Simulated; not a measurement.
# MoSe: magnetic order and moments, part 2 of 3

Aim, for MoSe: relax the cell, then find which magnetic order is lowest.

DFT PBE, scalar-relativistic, plane waves, PAW for the base; runs at other levels say so in their headings and inputs. Steps at another level of theory say so in their titles or inputs.

## 4. The relaxation

Input file input.yaml:

```yaml
crystal:
  lattice:
    - [3.4404515405, 0.0, 0.0]
    - [-1.7202257703, 2.9795184346, 0.0]
    - [0.0, 0.0, 6.6353661253]
  atoms:
    - { symbol: Mo, position: [0.0, 0.0, 0.0] }
    - { symbol: Mo, position: [0.0, 0.0, 0.5] }
    - { symbol: Se, position: [0.3333333333, 0.6666666667, 0.25] }
    - { symbol: Se, position: [0.6666666667, 0.3333333333, 0.75] }
basis:
  ecutwfc: 420
kpoints:
  mp_grid: { grid: [12, 12, 6] }
hamiltonian:
  xc: pbe
scf:
  occupations: { method: gaussian, width: 0.1 }
output:
  forces: true
  stress: true
  eigenvalues: true
  write_density: true
  write_potential: true
  elf: true
  volumetric_format: npy
relax:
  adjacent_minimum: "off"
  f_tol: 0.01
  max_steps: 80
  cell: { stress_tol: 0.05 }
```

The run is started by

```
$ dft run input.yaml --threads 1 --pin off --max-ram 2560MiB --backend cpu --events-out ev --progress --plain --runs-dir out
```

The log of the run:

```text
Warning: RAYON_NUM_THREADS=1 ignored (pool sized by the plan → 1); use --threads N
Engine: dft, x86_64-unknown-linux-gnu
Pseudopotentials: kind: paw
Pseudopotential: Mo, paw, valence charge 14, recommended cutoff 420 eV (normal), Mo.paw
Pseudopotential: Se, paw, valence charge 16, recommended cutoff 420 eV (normal), Se.paw
Functional definition: PBE
  parameter kappa = 0.804
  parameter beta = 0.06672455060314922
  exchange = pbe_x(kappa = kappa, mu = beta*pi^2/3)
  correlation = pbe_c(beta = beta)
Crystal: 4 atoms, lattice volume = 68.018 Å³
Basis set: ecut = 420 eV, 1319 PW (Γ), exchange–correlation on 48×48×90 points (8 copies of the dense FFT grid, shifted against one another)
Bands: 36, of which v1, the nominal top of the filled ones, is band 30 counted from 1 (29 counted from 0)
Symmetry: 24 space group operations
Space group: P63/mmc (ITA 194), of the structure as read, at distance tolerance 4.1e-5 Å
k-points: 76 of 864
Non-local potential: Mo, projectors of the file, l = 0: 3, l = 1: 2, l = 2: 2, l = 3: 1
Non-local potential: Se, projectors of the file, l = 0: 2, l = 1: 2, l = 2: 3, l = 3: 1
PAW form: soft (Blöchl's): semilocal exchange-correlation on the pseudo side does not see the compensation charge
PAW one-centre angular grid: Mo, 590 points (default); XC on 64 Gauss nodes
PAW one-centre angular grid: Se, 590 points (default); XC on 64 Gauss nodes
Initial density: superposition of atomic densities (neutral atoms: chi_scale 0, normalization atom), corrected by the library's trained network
Initial wavefunctions: pseudopotential atomic-orbital guess
Functional: x = pbe(κ = 0.804, μ = 0.2195149727645171), c = pbe(β = 0.06672455060314922)
SCF iter   1: F=—  HF=-20849.889725 eV  |F-HF|=—  |Δ(HF+E_count)|=         —  Δρ=8.20e-3  dr2=1.50e-2  ethr=1.77e-3  ⟨swp⟩=5.2  Hψ=9888  notcnv=0
preconditioner: auto → Kerker (q_TF=auto, 2.672 Å⁻¹)  [metal: Δε(μ)=0.007 eV  Ē_g=7.360 eV  σ=0.100 eV  W_gap=0.04  n_scr=22 (ndim 8)  ℏωp=22.1 eV  f_vac=0.000  D(μ)=4.13/eV (n_scr^D=36)]
SCF iter   2: F=—  HF=-20849.890400 eV  |F-HF|=—  |Δ(HF+E_count)|=   6.75e-4  Δρ=4.64e-3  dr2=5.13e-3  ethr=2.51e-5  ⟨swp⟩=1.9  Hψ=3689  notcnv=0
SCF iter   3: F=—  HF=-20849.890096 eV  |F-HF|=—  |Δ(HF+E_count)|=   3.04e-4  Δρ=4.12e-4  dr2=1.11e-4  ethr=8.54e-6  ⟨swp⟩=2.5  Hψ=3437  notcnv=0
SCF iter   4: F=—  HF=-20849.890090 eV  |F-HF|=—  |Δ(HF+E_count)|=   6.06e-6  Δρ=1.33e-4  dr2=1.17e-5  ethr=1.84e-7  ⟨swp⟩=2.7  Hψ=5045  notcnv=0
SCF iter   5: F=—  HF=-20849.890087 eV  |F-HF|=—  |Δ(HF+E_count)|=   3.14e-6  Δρ=4.85e-5  dr2=1.86e-6  ethr=1.96e-8  ⟨swp⟩=2.0  Hψ=4543  notcnv=0
SCF iter   6: F=—  HF=-20849.890086 eV  |F-HF|=—  |Δ(HF+E_count)|=   9.52e-7  Δρ=1.95e-5  dr2=2.79e-7  ethr=3.11e-9  ⟨swp⟩=2.0  Hψ=4714  notcnv=0
SCF iter   7: F=-20849.890086 eV  HF=-20849.890086 eV  |F-HF|=1.16e-8  |Δ(HF+E_count)|=   1.26e-7  Δρ=4.81e-6  dr2=1.34e-8  ethr=1.67e-10  ⟨swp⟩=9.0  Hψ=16253  notcnv=0
SCF 1 converged in 7 iterations: F = -20849.890086 eV  dr2 = 1.34e-8
relax step   1: F+E_penalty+E_count = -20849.89008618 eV  Δ(F+E_penalty+E_count) = +0.000e0 eV  max|allowed force component| = 2.804e-17 eV/Å  Δτ_max = 0.0000 Å  P = +0.219 GPa  Ω = 68.018 Å³  (7 SCF iters, dr2 threshold 1.00e-7 eV, accepted)
Crystal: 4 atoms, lattice volume = 67.499 Å³
Basis set: ecut = 420 eV, 1331 PW (Γ), exchange–correlation on 48×48×90 points (8 copies of the dense FFT grid, shifted against one another)
Initial density: handed on by an earlier stage of this run
Initial wavefunctions: those handed on with the density
iter 1 solved again at ethr=1.75e-5 eV; its pass at ethr=3.10e-3 eV (dr2=1.05e-2 eV) is discarded
SCF iter   1: F=—  HF=-20849.915488 eV  |F-HF|=—  |Δ(HF+E_count)|=         —  Δρ=3.89e-3  dr2=1.12e-2  ethr=1.75e-5  ⟨swp⟩=2.0  Hψ=14652  notcnv=0
preconditioner: auto → Kerker (q_TF=auto, 2.675 Å⁻¹)  [metal: Δε(μ)=0.029 eV  Ē_g=7.361 eV  σ=0.100 eV  W_gap=0.16  n_scr=22 (ndim 8)  ℏωp=22.1 eV  f_vac=0.000  D(μ)=4.23/eV (n_scr^D=36)]
SCF iter   2: F=—  HF=-20849.913534 eV  |F-HF|=—  |Δ(HF+E_count)|=   1.95e-3  Δρ=2.28e-3  dr2=4.50e-3  ethr=1.75e-5  ⟨swp⟩=1.1  Hψ=2747  notcnv=0
SCF iter   3: F=—  HF=-20849.912239 eV  |F-HF|=—  |Δ(HF+E_count)|=   1.30e-3  Δρ=4.58e-4  dr2=2.08e-4  ethr=7.51e-6  ⟨swp⟩=2.0  Hψ=3652  notcnv=0
SCF iter   4: F=—  HF=-20849.912194 eV  |F-HF|=—  |Δ(HF+E_count)|=   4.53e-5  Δρ=1.18e-4  dr2=5.08e-6  ethr=3.46e-7  ⟨swp⟩=2.0  Hψ=3920  notcnv=0
SCF iter   5: F=—  HF=-20849.912194 eV  |F-HF|=—  |Δ(HF+E_count)|=   1.48e-7  Δρ=3.96e-5  dr2=9.80e-7  ethr=8.47e-9  ⟨swp⟩=2.0  Hψ=4904  notcnv=0
SCF iter   6: F=-20849.912192 eV  HF=-20849.912192 eV  |F-HF|=1.08e-8  |Δ(HF+E_count)|=   1.30e-6  Δρ=1.24e-5  dr2=7.10e-8  ethr=6.67e-10  ⟨swp⟩=10.1  Hψ=24093  notcnv=0
SCF 2 converged in 6 iterations: F = -20849.912192 eV  dr2 = 7.10e-8
relax step   2: F+E_penalty+E_count = -20849.91219235 eV  Δ(F+E_penalty+E_count) = -2.211e-2 eV  max|allowed force component| = 4.048e-17 eV/Å  Δτ_max = 0.0000 Å  P = +0.361 GPa  Ω = 67.499 Å³  energy of the carried Pulay correction = +4.558e-5 eV  (6 SCF iters, dr2 threshold 4.00e-7 eV, accepted)
Crystal: 4 atoms, lattice volume = 67.495 Å³
iter 1 solved again at ethr=7.96e-6 eV; its pass at ethr=3.10e-3 eV (dr2=4.78e-3 eV) is discarded
SCF iter   1: F=—  HF=-20849.926954 eV  |F-HF|=—  |Δ(HF+E_count)|=         —  Δρ=3.49e-3  dr2=4.81e-3  ethr=7.96e-6  ⟨swp⟩=2.0  Hψ=14745  notcnv=0
preconditioner: auto → Kerker (q_TF=auto, 2.675 Å⁻¹)  [metal: Δε(μ)=0.009 eV  Ē_g=7.312 eV  σ=0.100 eV  W_gap=0.05  n_scr=22 (ndim 8)  ℏωp=22.1 eV  f_vac=0.000  D(μ)=3.50/eV (n_scr^D=36)]
SCF iter   2: F=—  HF=-20849.926446 eV  |F-HF|=—  |Δ(HF+E_count)|=   5.08e-4  Δρ=2.10e-3  dr2=2.13e-3  ethr=7.96e-6  ⟨swp⟩=1.0  Hψ=2736  notcnv=0
SCF iter   3: F=—  HF=-20849.926032 eV  |F-HF|=—  |Δ(HF+E_count)|=   4.14e-4  Δρ=2.96e-4  dr2=7.13e-5  ethr=3.54e-6  ⟨swp⟩=2.0  Hψ=3645  notcnv=0
SCF iter   4: F=—  HF=-20849.926025 eV  |F-HF|=—  |Δ(HF+E_count)|=   6.94e-6  Δρ=8.93e-5  dr2=5.17e-6  ethr=1.19e-7  ⟨swp⟩=2.0  Hψ=4863  notcnv=0
SCF iter   5: F=—  HF=-20849.926018 eV  |F-HF|=—  |Δ(HF+E_count)|=   7.25e-6  Δρ=3.90e-5  dr2=7.55e-7  ethr=8.61e-9  ⟨swp⟩=2.0  Hψ=4859  notcnv=0
SCF iter   6: F=-20849.926018 eV  HF=-20849.926018 eV  |F-HF|=7.51e-9  |Δ(HF+E_count)|=   8.96e-8  Δρ=7.05e-6  dr2=2.16e-8  ethr=6.67e-10  ⟨swp⟩=9.7  Hψ=21870  notcnv=0
SCF 3 converged in 6 iterations: F = -20849.926018 eV  dr2 = 2.16e-8
  Residual-converged pass: ⟨swp⟩=1.0  Hψ=3041  notcnv=0  max |occ|·‖R‖ = 7.0e-9 eV (tolerance 1.0e-8 eV)  dr2=2.16e-8  dr2_onsite=8.57e-9  max |Δocc| = 2.0e-10
relax step   3: F+E_penalty+E_count = -20849.92601771 eV  Δ(F+E_penalty+E_count) = -1.383e-2 eV  max|allowed force component| = 1.966e-17 eV/Å  Δτ_max = 0.0000 Å  P = -0.478 GPa  Ω = 67.495 Å³  energy of the carried Pulay correction = +1.256e-5 eV  (6 SCF iters, dr2 threshold 4.00e-7 eV, accepted)
[... 11 lines left out ...]
relax step   4: F+E_penalty+E_count = -20849.93683363 eV  Δ(F+E_penalty+E_count) = -1.082e-2 eV  max|allowed force component| = 3.238e-17 eV/Å  Δτ_max = 0.0000 Å  P = +0.929 GPa  Ω = 66.482 Å³  energy of the carried Pulay correction = +1.516e-4 eV  (6 SCF iters, dr2 threshold 4.00e-7 eV, accepted)
[... 12 lines left out ...]
relax step   5: F+E_penalty+E_count = -20849.93444515 eV  Δ(F+E_penalty+E_count) = +2.388e-3 eV  max|allowed force component| = 5.551e-17 eV/Å  Δτ_max = 0.0000 Å  P = -1.198 GPa  Ω = 67.165 Å³  energy of the carried Pulay correction = +1.222e-5 eV  (6 SCF iters, dr2 threshold 4.00e-7 eV, rejected (line search))
[... 12 lines left out ...]
relax step   6: F+E_penalty+E_count = -20849.93781632 eV  Δ(F+E_penalty+E_count) = -9.827e-4 eV  max|allowed force component| = 4.742e-17 eV/Å  Δτ_max = 0.0000 Å  P = -0.137 GPa  Ω = 66.898 Å³  energy of the carried Pulay correction = +7.603e-5 eV  (8 SCF iters, accepted)
[... 12 lines left out ...]
relax step   7: F+E_penalty+E_count = -20849.93789353 eV  Δ(F+E_penalty+E_count) = -7.721e-5 eV  max|allowed force component| = 2.226e-17 eV/Å  Δτ_max = 0.0000 Å  P = +0.003 GPa  Ω = 66.804 Å³  energy of the carried Pulay correction = +8.931e-5 eV  (6 SCF iters, dr2 threshold 7.78e-8 eV, accepted)
Basis set: ecut = 420 eV, 1319 PW (Γ), exchange–correlation on 48×48×96 points (8 copies of the dense FFT grid, shifted against one another)
Initial wavefunctions: pseudopotential atomic-orbital guess (no wavefunctions were taken with the density)
iter 1 solved again at ethr=6.56e-8 eV; its pass at ethr=3.10e-3 eV (dr2=3.93e-5 eV) is discarded
SCF iter   1: F=—  HF=-20849.936672 eV  |F-HF|=—  |Δ(HF+E_count)|=         —  Δρ=8.23e-4  dr2=1.08e-5  ethr=6.56e-8  ⟨swp⟩=3.0  Hψ=16434  notcnv=0
preconditioner: auto → Kerker (q_TF=auto, 2.680 Å⁻¹)  [metal: Δε(μ)=0.008 eV  Ē_g=7.314 eV  σ=0.100 eV  W_gap=0.05  n_scr=24 (ndim 8)  ℏωp=22.3 eV  f_vac=0.000  D(μ)=3.51/eV (n_scr^D=36)]
SCF iter   2: F=—  HF=-20849.937555 eV  |F-HF|=—  |Δ(HF+E_count)|=   8.83e-4  Δρ=4.19e-4  dr2=2.78e-6  ethr=1.80e-8  ⟨swp⟩=1.0  Hψ=2736  notcnv=0
SCF iter   3: F=—  HF=-20849.937858 eV  |F-HF|=—  |Δ(HF+E_count)|=   3.02e-4  Δρ=1.02e-5  dr2=4.92e-9  ethr=4.63e-9  ⟨swp⟩=1.0  Hψ=2736  notcnv=0
SCF iter   4: F=—  HF=-20849.937858 eV  |F-HF|=—  |Δ(HF+E_count)|=   1.36e-7  Δρ=2.04e-6  dr2=1.07e-9  ethr=8.20e-12  ⟨swp⟩=2.0  Hψ=4908  notcnv=0
SCF iter   5: F=—  HF=-20849.937858 eV  |F-HF|=—  |Δ(HF+E_count)|=  3.67e-10  Δρ=6.50e-7  dr2=1.12e-10  ethr=1.79e-12  ⟨swp⟩=2.3  Hψ=4691  notcnv=0
SCF iter   6: F=-20849.937858 eV  HF=-20849.937858 eV  |F-HF|=3.64e-12  |Δ(HF+E_count)|=  1.42e-10  Δρ=7.48e-8  dr2=5.37e-12  ethr=1.00e-12  ⟨swp⟩=5.0  Hψ=11564  notcnv=0
SCF 8 converged in 6 iterations: F = -20849.937858 eV  dr2 = 5.37e-12
relax step   8: F+E_penalty+E_count = -20849.93785786 eV  Δ(F+E_penalty+E_count) = +3.566e-5 eV  max|allowed force component| = 3.816e-17 eV/Å  Δτ_max = 0.0000 Å  P = +0.007 GPa  Ω = 66.804 Å³  stress off target by 2.62e-2 GPa  SCF on the basis re-selected at this cell (its energy is not comparable with the rows above)  (6 SCF iters)
basis re-selected at this cell: Δ(F+E_penalty+E_count) = +3.566e-5 eV, ΔP = +0.004 GPa vs the last step (what re-selecting the basis moved, of the pressure what is left beyond the Pulay correction that the steps carried, after the strain that the cell walked since its last selection, with what the two solves' SCF thresholds leave and, on support functions, any second-order correction that the steps lacked; it is no measure of the basis error at this ecutwfc). The dense FFT grid was sized anew with the basis: this SCF ran on 24×24×48 points, the steps before it on 24×24×45, so part of this shift can come from that change (see relax.cell in the input reference). This SCF's stress stands 2.62e-2 GPa from its target on what of the cell is left free (relax.cell.stress_tol is 5.00e-2 GPa) and its largest allowed force component is 3.82e-17 eV/Å (relax.f_tol is 1.00e-2 eV/Å): within both
SCF converged after 6 iterations
Free energy (F): -20849.937858 eV
Harris-Foulkes:  -20849.937858 eV  (|F-HF|=3.64e-12)
Internal energy: -20849.920294 eV  (E = F + TS)
E sigma→0 (E₀):  -20849.929076 eV
Entropy (-TS):   -0.017564 eV (-4.391 meV/atom)
Fermi energy:    17.871920 eV
--- Per-component energies (eV) ---
  E_band       = -723.347268
  E_kinetic    = 1125.784721
  E_local      = -5608.731854  (includes V_loc(G=0)·N_el)
  E_nonlocal   = -899.478473
  E_hartree    = 2585.336484
  E_xc         = -576.615700
  E_vxc        = -656.447838  (∫ρ·V_xc dr)
  E_paw        = -10228.700319  (= ΣΔE_a)
  E_vpaw       = 144.854268  (= ΣTr[D̂ρ^β])
  E_aug_tail   = -0.001100  (compensation charges beyond the density's cutoff)
  E_ewald      = -7247.514053
  E_smearing   = -0.017564  (= −TS)
  E_closure    = 0.000000  (closes the sum)
  Σ components = -20849.937858   (vs F -20849.937858, Δ=0.00e0)
--- Forces (eV/Å), atoms counted from 1 ---
  atom   1  Mo    -0.00000000     0.00000000    -0.00000000
  atom   2  Mo     0.00000000     0.00000000     0.00000000
  atom   3  Se    -0.00000000    -0.00000000    -0.00000000
  atom   4  Se     0.00000000     0.00000000     0.00000000
  max |Σ_I F_I| component: 1.39e-17 eV/Å
--- Stress (GPa, compression-positive) ---
        0.022886       0.000000      -0.000000
        0.000000       0.022886       0.000000
       -0.000000       0.000000      -0.026192
  P = ⅓ Tr σ = 0.0065 GPa (0.065 kbar)
--- Band table (eV; the first three rows and the last of 76) ---
  k-point 0: bands = ["-43.5724", "-43.5677", "-31.3955", "-31.3955", "-31.3954", "-31.3954", "-31.3933", "-31.3931", "-31.3877", "-31.3877", "-31.3876", "-31.3876", "-17.8971", "-17.7890", "-17.5265", "-17.5265", "-17.5184", "-17.5184", "1.4368", "2.5312", "9.5445", "13.8825", "13.8825", "13.8903", "13.9165", "16.2022", "16.2022", "16.6946", "16.6946", "16.9222", "16.9222", "17.2769", "17.7712", "17.7712", "21.2336", "21.4597"]
  k-point 1: bands = ["-43.5721", "-43.5680", "-31.3955", "-31.3955", "-31.3954", "-31.3954", "-31.3933", "-31.3931", "-31.3877", "-31.3877", "-31.3876", "-31.3876", "-17.8899", "-17.7963", "-17.5260", "-17.5260", "-17.5189", "-17.5189", "1.4987", "2.4421", "9.7410", "12.9993", "13.9629", "13.9629", "14.6828", "15.7429", "15.7429", "16.7368", "16.7368", "17.0834", "17.1933", "17.1933", "17.9971", "17.9971", "21.2083", "21.2083"]
  k-point 2: bands = ["-43.5712", "-43.5689", "-31.3955", "-31.3955", "-31.3955", "-31.3955", "-31.3933", "-31.3932", "-31.3877", "-31.3877", "-31.3876", "-31.3876", "-17.8703", "-17.8163", "-17.5245", "-17.5245", "-17.5204", "-17.5204", "1.6740", "2.2139", "10.2875", "12.0263", "14.2018", "14.2018", "15.1187", "15.1187", "15.3629", "16.6032", "16.8553", "16.8553", "17.1861", "17.1861", "18.7549", "18.7549", "20.5508", "20.5508"]
  k-point 75: bands = ["-43.5430", "-43.5430", "-31.3970", "-31.3970", "-31.3964", "-31.3964", "-31.3908", "-31.3908", "-31.3851", "-31.3851", "-31.3848", "-31.3848", "-17.7811", "-17.7811", "-17.7050", "-17.7050", "-17.7044", "-17.7044", "3.6173", "3.6173", "11.0398", "11.0398", "11.4879", "11.4879", "12.0839", "12.0839", "15.9587", "15.9587", "18.1827", "18.1827", "18.5756", "18.5756", "18.7321", "18.7321", "22.0267", "22.0267"]
--- Relaxed structure (7 steps of the walk, 6 accepted, 1 SCFs on fresh bases) ---
  F+E_penalty+E_count = -20849.93785786 eV   max|allowed force component| = 3.816e-17 eV/Å   (the final SCF, on the basis selected at the relaxed cell)
  cell:  # Å, volume = 66.8043 Å³
    - [3.2843875022510747, 2.755800849639389e-11, 2.705385820460074e-35]
    - [-1.6421937511494031, 2.8443630128077717, 1.1227955015000469e-33]
    - [5.21769459915723e-35, 2.5305818805912525e-33, 7.150974363799691]
  atoms:
    - { symbol: Mo, position: [-2.227842101824302e-34, 1.5795516375756196e-33, 3.6281531192450975e-36] }
    - { symbol: Mo, position: [-2.939779662357273e-34, 1.5629710691604804e-33, 0.5000000000000001] }
    - { symbol: Se, position: [0.33333333333333326, 0.6666666666666666, 0.25000000000000006] }
    - { symbol: Se, position: [0.6666666666666665, 0.33333333333333326, 0.7500000000000001] }
```

Wall time 2.4 min (1 thread of AMD EPYC 7R43 (Zen 3), shared host); peak memory 0.49 GiB.

Relaxation path:

```
step  E - E(step 1) (eV/cell)  largest force component (eV/Å)  pressure (GPa)  volume (Å³)
   1                   0.0000                          0.0000            0.22        68.02
   2                  -0.0221                          0.0000            0.36        67.50
   3                  -0.0359                          0.0000           -0.48        67.49
   4                  -0.0467                          0.0000            0.93        66.48
   5                  -0.0444                          0.0000           -1.20        67.16
   6                  -0.0477                          0.0000           -0.14        66.90
   7                  -0.0478                          0.0000            0.00        66.80
   8                  -0.0478                          0.0000            0.01        66.80
```

Step 1 is the start. Step 8 repeats the geometry before it on a plane-wave basis chosen anew for that cell, so its energy need not be comparable with the rows above. Step 5 was tried and not accepted.

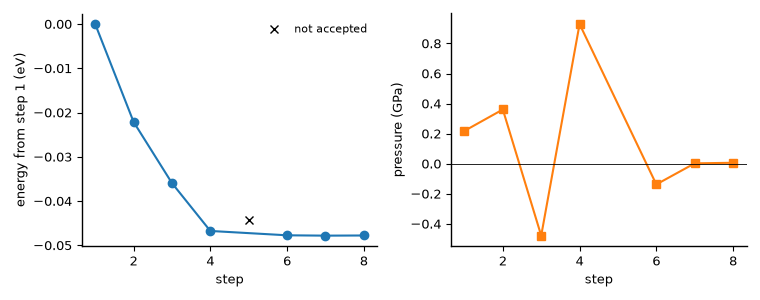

Energy and pressure along the relaxation.

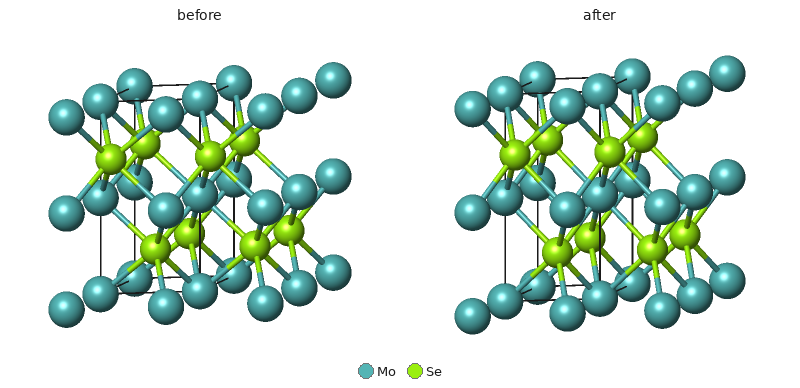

Before and after, at one scale.

|  | before | after | change |
| --- | --- | --- | --- |
| a (Å) | 3.440 | 3.284 | -4.5 % |
| b (Å) | 3.440 | 3.284 | -4.5 % |
| c (Å) | 6.635 | 7.151 | +7.8 % |
| volume (Å³/atom) | 17.00 | 16.70 | -1.8 % |
| shortest distance (Å) | 2.588 | 2.606 | +0.7 % |
| space group (0.01 Å) | P6_3/mmc | P6_3/mmc | same |

Forces and stress were held to the start's 24 operations: a distortion of lower symmetry was not tested.

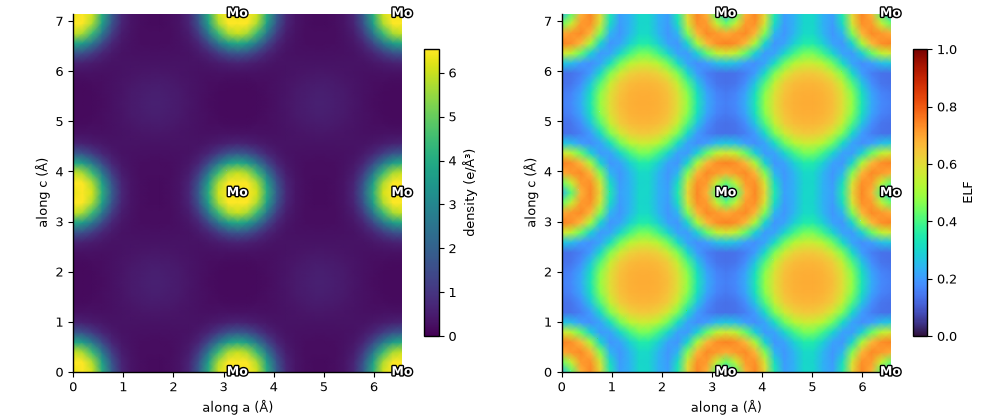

Density (left) and ELF (right) in a lattice plane of the grid's cell (edges 3.28 and 7.15 Å, at 0.000 of the third edge), which holds Mo. Only atoms in the plane are labelled. Both are smooth fields of the valence electrons: close to the nuclei they are not physical.

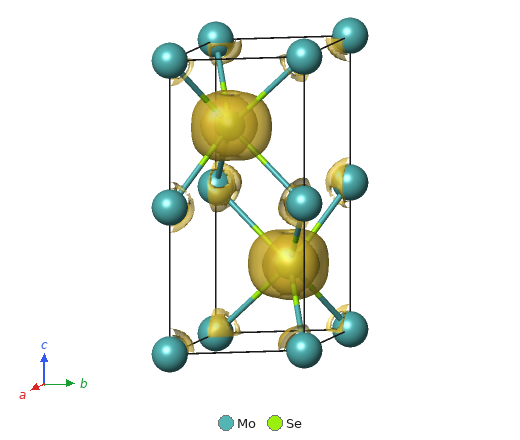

Surface of ELF = 0.73, drawn in one cell.

Outside the cores ELF peaks at 0.79 in the shell around Se, 0.8 Å from Se.

## 5. Start: large parallel starting moments

Input file input.yaml:

```yaml
crystal:
  lattice:
    - [3.2843875023, 0.0, 0.0]
    - [-1.6421937511, 2.8443630128, 0.0]
    - [0.0, 0.0, 7.1509743638]
  atoms:
    - { symbol: Mo, position: [0.0, 0.0, 0.0], spin: 3.5 }
    - { symbol: Mo, position: [0.0, 0.0, 0.5], spin: 3.5 }
    - { symbol: Se, position: [0.3333333333, 0.6666666667, 0.25] }
    - { symbol: Se, position: [0.6666666667, 0.3333333333, 0.75] }
basis:
  ecutwfc: 420
kpoints:
  mp_grid: { grid: [12, 12, 6] }
hamiltonian:
  xc: pbe
scf:
  occupations: { method: gaussian, width: 0.1 }
  lower_state_search: "off"
output:
  forces: true
  stress: true
  eigenvalues: true
  populations: true
magnetization:
  spin_polarized: true
```

The run is started by

```
$ dft run input.yaml --threads 1 --pin off --max-ram 2560MiB --backend cpu --events-out ev --progress --plain --runs-dir out
```

The log of the run, cut to the lines that bear on the results:

```text
Warning: RAYON_NUM_THREADS=1 ignored (pool sized by the plan → 1); use --threads N
[...]
[... 4 set-up lines as earlier in the session ...]
[...]
Crystal: 4 atoms, lattice volume = 66.804 Å³
Basis set: ecut = 420 eV, 1319 PW (Γ), exchange–correlation on 48×48×96 points (8 copies of the dense FFT grid, shifted against one another)
[...]
WARN: the starting moments were not kept: the SCF closed with an absolute magnetisation of 4.1e-6 μB, where they sum to 7 μB in size (2 sites). That is at most 0.1 of that sum. Measured as dr2_m measures the in/out step, that magnetisation stands 3.0e-12 eV from none, at or under the [...]
  atom   2  Mo    -0.00000000     0.00000000     0.00000000
  atom   3  Se    -0.00000000    -0.00000000     0.00000000
  atom   4  Se    -0.00000000     0.00000000    -0.00000000
[...]
--- Stress (GPa, compression-positive) ---
        0.022897       0.000000      -0.000000
       -0.000000       0.022897      -0.000000
       -0.000000      -0.000000      -0.026201
  P = ⅓ Tr σ = 0.0065 GPa (0.065 kbar)
--- Band table (eV; the first three rows and the last of 152) ---
[...]
--- Löwdin populations: 4 sites ---
  site symbol       q [e]    m [muB]
     0     Mo     13.9570     0.0000
     1     Mo     13.9570     0.0000
     2     Se     15.9131    -0.0000
     3     Se     15.9131    -0.0000
  spilling = 0.004332 (of n_electrons = 60.000000)
```

Run time: 60 s. Hardware: 1 thread of AMD EPYC 7R43 (Zen 3), shared host; peak memory 0.59 GiB.

This run gives -5212.4823 eV/atom at zero smearing, pressure 0.01 GPa and no gap on the mesh. The moments have vanished. The log warns that the starting moments were lost.

(Continued in part 3 of 3.)
